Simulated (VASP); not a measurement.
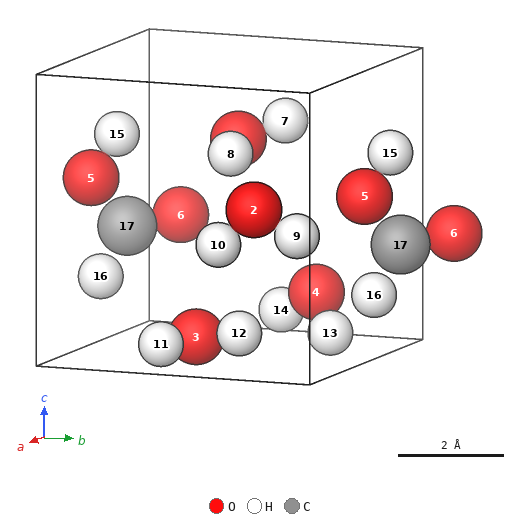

The input geometry (spheres-only view of the cell of the calculation, seen slightly off an axis; atoms are numbered from 1 in the order of the input).

## Run report: CH$_{10}$O$_{6}$, geometry relaxation (part 1 of 5)

CH$_{10}$O$_{6}$ (disordered cell, 17 atoms in the cell), computed with Kohn-Sham DFT of a periodic cell, LDA, VASP PAW LDA potentials, recommended, no spin polarisation (VASP 6.6.1).

The run did not end well. It belongs to a series of runs on one base structure; here: start relaxed.

INCAR:
```
PREC = Accurate ; ENCUT = 520
EDIFF = 1E-7 ; ISMEAR = -1
SIGMA = 0.02 ; LREAL = Auto
LASPH = T ; NELM = 100
ALGO = Fast ; ISIF = 2
LWAVE = F ; LCHARG = F
IBRION = 2 ; NSW = 35
EDIFFG = -0.3
```

KPOINTS:
```
Automatic mesh
0
Gamma
  1 1 1
```

POSCAR:
```
H10CO6
1.0
    5.6774110000      0.0000000000      0.0000000000
    0.0000000000      5.6774110000      0.0000000000
    0.0000000000      0.0000000000      5.6774110000
O H C
6 10 1
Direct
    0.1915365000      0.4048040000      0.6788423000
    0.8038707000      0.7148731000      0.5512876000
    0.5319102000      0.3910509000      0.0529465000
    0.0504531000      0.6319186000      0.1467010000
    0.3540449000     -0.0666651000      0.5411246000
    0.0469616000      0.1339148000      0.3796058000
    0.1227065000      0.5481937000      0.7405359000
    0.3560210000      0.4442279000      0.6565967000
    0.7651293000      0.8562006000      0.4639382000
    0.8450320000      0.6016690000      0.4304784000
    0.6903288000      0.3279253000      0.0481520000
    0.5548249000      0.5581461000      0.0786061000
    0.1351338000      0.7178202000      0.0260594000
    0.0070078000      0.4856418000      0.0704130000
    0.2827335000     -0.0017889000      0.6843550000
    0.2913419000     -0.0574941000      0.1941718000
    0.2197465000      0.0099047000      0.3603389000
```

Launched with:
```bash
cat potpaw_LDA.64/O/POTCAR potpaw_LDA.64/H/POTCAR potpaw_LDA.64/C/POTCAR > POTCAR
mpirun -np 1 vasp_gam > vasp.out
```

OSZICAR:
```
N       E                     dE             d eps       ncg     rms          rms(c)
DAV:   1     0.409144677035E+03    0.40914E+03   -0.27841E+04    68   0.136E+03
DAV:   2    -0.673685238747E+02   -0.47651E+03   -0.45680E+03    86   0.324E+02
DAV:   3    -0.101904282198E+03   -0.34536E+02   -0.34337E+02    86   0.997E+01
DAV:   4    -0.102374629396E+03   -0.47035E+00   -0.46997E+00    80   0.130E+01
DAV:   5    -0.102382713471E+03   -0.80841E-02   -0.80806E-02    88   0.162E+00    0.189E+01
RMM:   6    -0.927758231649E+02    0.96069E+01   -0.29705E+01    68   0.258E+01    0.724E+00
RMM:   7    -0.923963143898E+02    0.37951E+00   -0.35341E+00    68   0.813E+00    0.457E+00
RMM:   8    -0.921714322291E+02    0.22488E+00   -0.57723E-01    68   0.415E+00    0.937E-01
RMM:   9    -0.921709190207E+02    0.51321E-03   -0.13303E-01    68   0.183E+00    0.374E-01
RMM:  10    -0.921748561784E+02   -0.39372E-02   -0.60946E-02    68   0.102E+00    0.263E-01
RMM:  11    -0.921752676818E+02   -0.41150E-03   -0.14438E-02    68   0.605E-01    0.119E-01
RMM:  12    -0.921755514330E+02   -0.28375E-03   -0.38852E-03    73   0.223E-01    0.399E-02
RMM:  13    -0.921756397282E+02   -0.88295E-04   -0.82514E-04    68   0.131E-01    0.342E-02
RMM:  14    -0.921756245742E+02    0.15154E-04   -0.15178E-04    68   0.619E-02    0.686E-03
RMM:  15    -0.921756304604E+02   -0.58863E-05   -0.38956E-05    71   0.282E-02    0.342E-03
RMM:  16    -0.921756312028E+02   -0.74233E-06   -0.67790E-06    75   0.106E-02    0.136E-03
RMM:  17    -0.921756313220E+02   -0.11922E-06   -0.59460E-07    55   0.364E-03    0.499E-04
RMM:  18    -0.921756313589E+02   -0.36950E-07   -0.16690E-07    47   0.187E-03
   1 F= -.92175631E+02 E0= -.92175631E+02  d E =-.921756E+02
       N       E                     dE             d eps       ncg     rms          rms(c)
DAV:   1    -0.915749406825E+02    0.60069E+00   -0.85659E+01    72   0.570E+01    0.302E+00
RMM:   2    -0.916826512262E+02   -0.10771E+00   -0.22674E+00    68   0.909E+00    0.149E+00
RMM:   3    -0.916665446200E+02    0.16107E-01   -0.21985E-01    68   0.298E+00    0.759E-01
RMM:   4    -0.916582438974E+02    0.83007E-02   -0.47487E-02    68   0.129E+00    0.186E-01
RMM:   5    -0.916582757775E+02   -0.31880E-04   -0.74419E-03    69   0.509E-01    0.713E-02
RMM:   6    -0.916583495521E+02   -0.73775E-04   -0.21092E-03    71   0.227E-01    0.398E-02
RMM:   7    -0.916583754206E+02   -0.25869E-04   -0.38056E-04    71   0.100E-01    0.179E-02
RMM:   8    -0.916583821667E+02   -0.67461E-05   -0.92673E-05    70   0.481E-02    0.599E-03
RMM:   9    -0.916583849027E+02   -0.27360E-05   -0.25434E-05    74   0.225E-02    0.377E-03
RMM:  10    -0.916583854296E+02   -0.52686E-06   -0.22493E-06    70   0.732E-03    0.147E-03
RMM:  11    -0.916583855458E+02   -0.11621E-06   -0.52790E-07    53   0.361E-03    0.545E-04
RMM:  12    -0.916583855876E+02   -0.41822E-07   -0.15367E-07    45   0.186E-03
   2 F= -.91658386E+02 E0= -.91658386E+02  d E =0.517246E+00
       N       E                     dE             d eps       ncg     rms          rms(c)
DAV:   1    -0.922077695123E+02   -0.54938E+00   -0.47350E+01    68   0.421E+01    0.183E+00
RMM:   2    -0.922600499527E+02   -0.52280E-01   -0.10896E+00    68   0.643E+00    0.110E+00
RMM:   3    -0.922486435562E+02    0.11406E-01   -0.12844E-01    68   0.218E+00    0.527E-01
RMM:   4    -0.922467762547E+02    0.18673E-02   -0.21721E-02    68   0.855E-01    0.212E-01
RMM:   5    -0.922467086413E+02    0.67613E-04   -0.50971E-03    68   0.403E-01    0.542E-02
RMM:   6    -0.922468244559E+02   -0.11581E-03   -0.17286E-03    73   0.184E-01    0.353E-02
RMM:   7    -0.922468343739E+02   -0.99180E-05   -0.28991E-04    69   0.857E-02    0.135E-02
RMM:   8    -0.922468390126E+02   -0.46387E-05   -0.78312E-05    72   0.390E-02    0.708E-03
RMM:   9    -0.922468402489E+02   -0.12363E-05   -0.99728E-06    72   0.146E-02    0.263E-03
RMM:  10    -0.922468406340E+02   -0.38512E-06   -0.16719E-06    69   0.613E-03    0.132E-03
RMM:  11    -0.922468407274E+02   -0.93442E-07   -0.34434E-07    53   0.320E-03
   3 F= -.92246841E+02 E0= -.92246841E+02  d E =-.712094E-01
       N       E                     dE             d eps       ncg     rms          rms(c)
DAV:   1    -0.921847239145E+02    0.62117E-01   -0.38491E+01    68   0.377E+01    0.148E+00
RMM:   2    -0.922481279160E+02   -0.63404E-01   -0.94333E-01    68   0.569E+00    0.802E-01
RMM:   3    -0.922465201394E+02    0.16078E-02   -0.94367E-02    70   0.181E+00    0.463E-01
RMM:   4    -0.922426601088E+02    0.38600E-02   -0.17564E-02    68   0.777E-01    0.140E-01
RMM:   5    -0.922426442735E+02    0.15835E-04   -0.33110E-03    69   0.326E-01    0.601E-02
RMM:   6    -0.922426591377E+02   -0.14864E-04   -0.85358E-04    69   0.155E-01    0.321E-02
RMM:   7    -0.922426658768E+02   -0.67390E-05   -0.17198E-04    72   0.671E-02    0.165E-02
RMM:   8    -0.922426693246E+02   -0.34478E-05   -0.54046E-05    68   0.387E-02    0.697E-03
RMM:   9    -0.922426693389E+02   -0.14330E-07   -0.11678E-05    69   0.176E-02    0.278E-03
RMM:  10    -0.922426699126E+02   -0.57373E-06   -0.35636E-06    69   0.938E-03    0.211E-03
RMM:  11    -0.922426698953E+02    0.17365E-07   -0.96465E-07    65   0.529E-03
   4 F= -.92242670E+02 E0= -.92242670E+02  d E =0.417083E-02
       N       E                     dE             d eps       ncg     rms          rms(c)
DAV:   1    -0.922844323294E+02   -0.41762E-01   -0.10097E+01    68   0.194E+01    0.728E-01
RMM:   2    -0.923000308452E+02   -0.15599E-01   -0.22135E-01    68   0.279E+00    0.406E-01
RMM:   3    -0.922989492001E+02    0.10816E-02   -0.20572E-02    68   0.880E-01    0.207E-01
RMM:   4    -0.922983600151E+02    0.58919E-03   -0.53048E-03    69   0.391E-01    0.593E-02
RMM:   5    -0.922984033053E+02   -0.43290E-04   -0.95871E-04    70   0.150E-01    0.278E-02
RMM:   6    -0.922984092955E+02   -0.59902E-05   -0.15733E-04    69   0.647E-02    0.115E-02
RMM:   7    -0.922984120939E+02   -0.27984E-05   -0.35886E-05    71   0.298E-02    0.445E-03
RMM:   8    -0.922984131405E+02   -0.10466E-05   -0.84786E-06    68   0.139E-02    0.194E-03
RMM:   9    -0.922984133453E+02   -0.20482E-06   -0.18553E-06    66   0.677E-03    0.906E-04
RMM:  10    -0.922984134222E+02   -0.76850E-07   -0.57336E-07    56   0.354E-03
   5 F= -.92298413E+02 E0= -.92298413E+02  d E =-.515727E-01
       N       E                     dE             d eps       ncg     rms          rms(c)
DAV:   1    -0.923682952881E+02   -0.69882E-01   -0.74720E+00    68   0.164E+01    0.506E-01
RMM:   2    -0.923772980759E+02   -0.90028E-02   -0.11246E-01    68   0.202E+00    0.264E-01
RMM:   3    -0.923775387942E+02   -0.24072E-03   -0.88792E-03    68   0.598E-01    0.156E-01
RMM:   4    -0.923773493752E+02    0.18942E-03   -0.19950E-03    68   0.250E-01    0.305E-02
RMM:   5    -0.923773768632E+02   -0.27488E-04   -0.34684E-04    72   0.967E-02    0.162E-02
RMM:   6    -0.923773799652E+02   -0.31020E-05   -0.58385E-05    75   0.381E-02    0.793E-03
RMM:   7    -0.923773800591E+02   -0.93912E-07   -0.66084E-06    70   0.140E-02    0.256E-03
RMM:   8    -0.923773801481E+02   -0.88966E-07   -0.14958E-06    67   0.632E-03    0.123E-03
RMM:   9    -0.923773801924E+02   -0.44321E-07   -0.45506E-07    53   0.328E-03
   6 F= -.92377380E+02 E0= -.92377380E+02  d E =-.789668E-01
       N       E                     dE             d eps       ncg     rms          rms(c)
DAV:   1    -0.924633384566E+02   -0.85958E-01   -0.67187E+01    68   0.492E+01    0.156E+00
RMM:   2    -0.925547536868E+02   -0.91415E-01   -0.11478E+00    68   0.639E+00    0.809E-01
RMM:   3    -0.925579939325E+02   -0.32402E-02   -0.93161E-02    68   0.194E+00    0.516E-01
RMM:   4    -0.925556597794E+02    0.23342E-02   -0.21471E-02    68   0.843E-01    0.121E-01
RMM:   5    -0.925558458443E+02   -0.18606E-03   -0.36718E-03    71   0.331E-01    0.531E-02
RMM:   6    -0.925558717996E+02   -0.25955E-04   -0.57864E-04    71   0.135E-01    0.282E-02
RMM:   7    -0.925558811583E+02   -0.93588E-05   -0.15195E-04    76   0.606E-02    0.131E-02
RMM:   8    -0.925558806984E+02    0.45999E-06   -0.23690E-05    68   0.268E-02    0.457E-03
RMM:   9    -0.925558808957E+02   -0.19730E-06   -0.50710E-06    70   0.118E-02    0.210E-03
RMM:  10    -0.925558810832E+02   -0.18756E-06   -0.14719E-06    70   0.590E-03    0.132E-03
RMM:  11    -0.925558811010E+02   -0.17831E-07   -0.51732E-07    57   0.364E-03
   7 F= -.92555881E+02 E0= -.92555881E+02  d E =-.257468E+00
       N       E                     dE             d eps       ncg     rms          rms(c)
DAV:   1    -0.920197677473E+02    0.53611E+00   -0.26721E+02    68   0.982E+01    0.351E+00
RMM:   2    -0.925310380171E+02   -0.51127E+00   -0.66181E+00    68   0.150E+01    0.174E+00
RMM:   3    -0.925586884854E+02   -0.27650E-01   -0.56433E-01    68   0.473E+00    0.123E+00
RMM:   4    -0.925432436852E+02    0.15445E-01   -0.13370E-01    68   0.217E+00    0.380E-01
RMM:   5    -0.925427724966E+02    0.47119E-03   -0.22252E-02    70   0.855E-01    0.136E-01
RMM:   6    -0.925429457639E+02   -0.17327E-03   -0.43184E-03    71   0.368E-01    0.755E-02
RMM:   7    -0.925430097184E+02   -0.63954E-04   -0.98605E-04    72   0.170E-01    0.479E-02
RMM:   8    -0.925429950281E+02    0.14690E-04   -0.31177E-04    68   0.975E-02    0.147E-02
RMM:   9    -0.925429949132E+02    0.11491E-06   -0.57379E-05    72   0.393E-02    0.708E-03
RMM:  10    -0.925429975248E+02   -0.26116E-05   -0.26446E-05    68   0.268E-02    0.922E-03
RMM:  11    -0.925429957345E+02    0.17903E-05   -0.85585E-06    68   0.150E-02    0.133E-03
RMM:  12    -0.925429959394E+02   -0.20494E-06   -0.18612E-06    68   0.711E-03    0.108E-03
RMM:  13    -0.925429959438E+02   -0.43524E-08   -0.33930E-07    51   0.266E-03
   8 F= -.92542996E+02 E0= -.92542996E+02  d E =-.244583E+00
       N       E                     dE             d eps       ncg     rms          rms(c)
DAV:   1    -0.925010164326E+02    0.41980E-01   -0.85614E+01    68   0.560E+01    0.177E+00
RMM:   2    -0.926218957605E+02   -0.12088E+00   -0.15217E+00    68   0.747E+00    0.925E-01
RMM:   3    -0.926250229415E+02   -0.31272E-02   -0.12342E-01    68   0.225E+00    0.576E-01
RMM:   4    -0.926222201759E+02    0.28028E-02   -0.32139E-02    68   0.102E+00    0.149E-01
RMM:   5    -0.926222066267E+02    0.13549E-04   -0.48185E-03    71   0.383E-01    0.765E-02
RMM:   6    -0.926222919037E+02   -0.85277E-04   -0.14598E-03    68   0.202E-01    0.502E-02
RMM:   7    -0.926222566882E+02    0.35216E-04   -0.25414E-04    68   0.882E-02    0.212E-02
RMM:   8    -0.926222654789E+02   -0.87907E-05   -0.12015E-04    68   0.561E-02    0.129E-02
RMM:   9    -0.926222630825E+02    0.23964E-05   -0.33818E-05    69   0.289E-02    0.431E-03
RMM:  10    -0.926222640609E+02   -0.97844E-06   -0.10636E-05    72   0.141E-02    0.488E-03
RMM:  11    -0.926222636550E+02    0.40589E-06   -0.43326E-06    68   0.996E-03    0.145E-03
RMM:  12    -0.926222636800E+02   -0.24950E-07   -0.49332E-07    57   0.342E-03
   9 F= -.92622264E+02 E0= -.92622264E+02  d E =-.323850E+00
       N       E                     dE             d eps       ncg     rms          rms(c)
DAV:   1    -0.927203499760E+02   -0.98086E-01   -0.12321E+01    68   0.213E+01    0.696E-01
RMM:   2    -0.927362707175E+02   -0.15921E-01   -0.20297E-01    68   0.277E+00    0.388E-01
RMM:   3    -0.927357927997E+02    0.47792E-03   -0.16039E-02    68   0.821E-01    0.223E-01
RMM:   4    -0.927352151920E+02    0.57761E-03   -0.42243E-03    68   0.371E-01    0.539E-02
RMM:   5    -0.927352425351E+02   -0.27343E-04   -0.62575E-04    71   0.137E-01    0.243E-02
RMM:   6    -0.927352514937E+02   -0.89586E-05   -0.12812E-04    73   0.573E-02    0.124E-02
RMM:   7    -0.927352527297E+02   -0.12359E-05   -0.24461E-05    73   0.242E-02    0.403E-03
RMM:   8    -0.927352531060E+02   -0.37627E-06   -0.40226E-06    74   0.949E-03    0.194E-03
RMM:   9    -0.927352531828E+02   -0.76875E-07   -0.78382E-07    58   0.460E-03
  10 F= -.92735253E+02 E0= -.92735253E+02  d E =-.112990E+00
       N       E                     dE             d eps       ncg     rms          rms(c)
DAV:   1    -0.927603855580E+02   -0.25132E-01   -0.42415E+01    68   0.397E+01    0.128E+00
RMM:   2    -0.928187918806E+02   -0.58406E-01   -0.71959E-01    68   0.519E+00    0.731E-01
RMM:   3    -0.928172649448E+02    0.15269E-02   -0.57964E-02    68   0.156E+00    0.435E-01
RMM:   4    -0.928149195228E+02    0.23454E-02   -0.16556E-02    68   0.742E-01    0.106E-01
RMM:   5    -0.928149619851E+02   -0.42462E-04   -0.22621E-03    70   0.269E-01    0.493E-02
RMM:   6    -0.928149966549E+02   -0.34670E-04   -0.51207E-04    74   0.116E-01    0.265E-02
RMM:   7    -0.928150011237E+02   -0.44687E-05   -0.89796E-05    74   0.471E-02    0.932E-03
RMM:   8    -0.928150023465E+02   -0.12229E-05   -0.12026E-05    72   0.179E-02    0.347E-03
RMM:   9    -0.928150025795E+02   -0.23299E-06   -0.25609E-06    69   0.880E-03    0.194E-03
RMM:  10    -0.928150026414E+02   -0.61853E-07   -0.56792E-07    57   0.389E-03
  11 F= -.92815003E+02 E0= -.92815003E+02  d E =-.192739E+00
       N       E                     dE             d eps       ncg     rms          rms(c)
DAV:   1    -0.928847580454E+02   -0.69755E-01   -0.13135E+01    72   0.221E+01    0.679E-01
RMM:   2    -0.929017763994E+02   -0.17018E-01   -0.21488E-01    68   0.283E+00    0.391E-01
RMM:   3    -0.929012360677E+02    0.54033E-03   -0.18877E-02    68   0.873E-01    0.204E-01
RMM:   4    -0.929009294790E+02    0.30659E-03   -0.47870E-03    68   0.388E-01    0.511E-02
RMM:   5    -0.929010045044E+02   -0.75025E-04   -0.94779E-04    72   0.149E-01    0.224E-02
RMM:   6    -0.929010067736E+02   -0.22693E-05   -0.95055E-05    69   0.562E-02    0.132E-02
RMM:   7    -0.929010075658E+02   -0.79212E-06   -0.25164E-05    69   0.271E-02    0.455E-03
RMM:   8    -0.929010080717E+02   -0.50596E-06   -0.61347E-06    73   0.125E-02    0.174E-03
RMM:   9    -0.929010082242E+02   -0.15249E-06   -0.13085E-06    62   0.560E-03    0.693E-04
RMM:  10    -0.929010082518E+02   -0.27577E-07   -0.25953E-07    47   0.242E-03
  12 F= -.92901008E+02 E0= -.92901008E+02  d E =-.860056E-01
       N       E                     dE             d eps       ncg     rms          rms(c)
DAV:   1    -0.929072997309E+02   -0.62915E-02   -0.30913E+01    68   0.340E+01    0.104E+00
RMM:   2    -0.929481521081E+02   -0.40852E-01   -0.51077E-01    68   0.437E+00    0.590E-01
RMM:   3    -0.929472705637E+02    0.88154E-03   -0.43721E-02    68   0.134E+00    0.325E-01
RMM:   4    -0.929463710547E+02    0.89951E-03   -0.11729E-02    68   0.615E-01    0.780E-02
RMM:   5    -0.929465380718E+02   -0.16702E-03   -0.22860E-03    73   0.236E-01    0.404E-02
RMM:   6    -0.929465361188E+02    0.19531E-05   -0.21308E-04    68   0.881E-02    0.217E-02
RMM:   7    -0.929465391593E+02   -0.30405E-05   -0.56751E-05    70   0.407E-02    0.852E-03
RMM:   8    -0.929465399576E+02   -0.79829E-06   -0.15130E-05    68   0.211E-02    0.284E-03
RMM:   9    -0.929465403128E+02   -0.35518E-06   -0.41421E-06    69   0.103E-02    0.197E-03
RMM:  10    -0.929465403938E+02   -0.81023E-07   -0.11671E-06    65   0.574E-03    0.108E-03
```

Cost: the LDA relaxation behind this (17 atoms in its input) lasted 2.7 min of wall time on one MPI rank of Intel Xeon 6975P-C (Granite Rapids). The host was shared with other jobs, which can slow a run.
